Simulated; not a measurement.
**Ligand exchange: C2H5ClSi + B(CH3)2(OH) → C2H6OSi + B(CH3)2Cl**

Species: C2H5ClSi `C=C[SiH2]Cl`, singlet; B(CH3)2(OH), singlet; C2H6OSi `C=C[SiH2]O`, singlet; B(CH3)2Cl (chlorodimethylborane), singlet. The partners trade Cl for OH: Si–Cl and B–OH bonds give way to Si–OH and B–Cl.

Shapes, held fixed at every level: PBE0-D4/def2-TZVP. Flexible molecules stand in one conformer, not always the lowest. Programs: an electronic-structure code. The zero-point and thermal change to 298 K, harmonic and unscaled (PBE0-D4/def2-TZVP), is -4.1 kJ/mol.

```tsv
level	kind	ΔH(298 K) (kJ/mol)	less CCSD(T)/CBS estimate	core time (sum over the molecules)
PBE0-D4/def2-TZVPP	global hybrid	+45.7	+2.6	34 s
r2SCAN0-D4/def2-TZVPP	global hybrid	+42.9	-0.2	56 s
B2PLYP/def2-TZVPP	double hybrid	+43.6	+0.5	62 s
MP2/def2-SVP	perturbation theory	+54.3	+11.2	–
CCSD(T)/def2-SVP	coupled cluster or CI	+55.9	+12.8	38 s
CCSD/def2-TZVPP	coupled cluster or CI	+42.7	-0.4	–
CCSD(T)/CBS estimate	coupled cluster or CI	+43.1	0.0	20 min
```

The highest level, CCSD(T)/CBS estimate, gives ΔH(298 K) = +43.1 kJ/mol; the levels span +42.7 to +55.9. The column of differences is taken from that level and isn't an error. No measured value is set beside it here. The CBS estimate extrapolates MP2 from def2-TZVPP and def2-QZVPP and adds CCSD(T) − MP2 in the triple-zeta set, cores frozen. Core time is wall time times threads, on shared x86 and Arm servers, and rough.

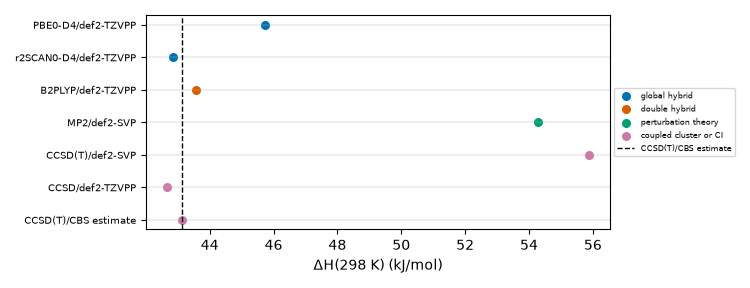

The values of the table, level by level.

Run times: 24 of the runs behind this (inputs of 9 to 11 atoms) took 1.9 s to 4 min of wall time each (median 7.3 s), on 2 to 4 threads of Arm Neoverse V1 (where recorded). Of these: PBE0-D4/def2-TZVPP single point (4 runs), 1.9 to 5.5 s each; PBE0-D4/def2-TZVP vibrational analysis (4 runs), 86 s to 4 min each. The times give a sense of scale, and aren't a controlled comparison. Some hosts were shared with other jobs. The program was a development build.
